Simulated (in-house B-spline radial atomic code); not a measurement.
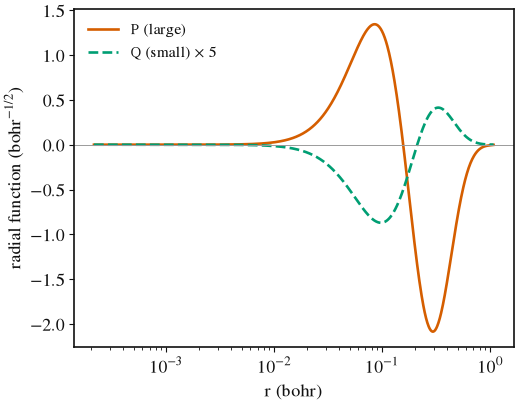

System: the plutonium ion Pu⁵³⁺, configuration [Kr] 4d5 (open shells shared over both j by 2j + 1). The calculation used an in-house B-spline radial code at this level: Dirac-Coulomb PBEsol, spherical fractional occupations, Fermi nucleus, basis-set limit.

```
Z = 94
electrons = 41.0
configuration = [Kr] 4d5
hamiltonian = dirac
method = pbesol
spin_polarised = False
nucleus = fermi
rms_radius = 5.8948
mass_number = 244
atomic_mass = 244.064204401
speed_of_light = 137.035999084
```

The plot shows the large and small radial components of the 4d5/2 spinor.

Question: Read the plot.

Answer: The spinor has κ = −3: the large component has l = 2 and 1 radial node (r = 0.157 bohr), the small one has l = 3. The small component carries 0.40 % of the norm; ⟨r⟩ = 0.303 bohr and the eigenvalue is −3113 eV.

Cost: the run behind this took 0.88 s of wall time on one thread (processor not recorded).
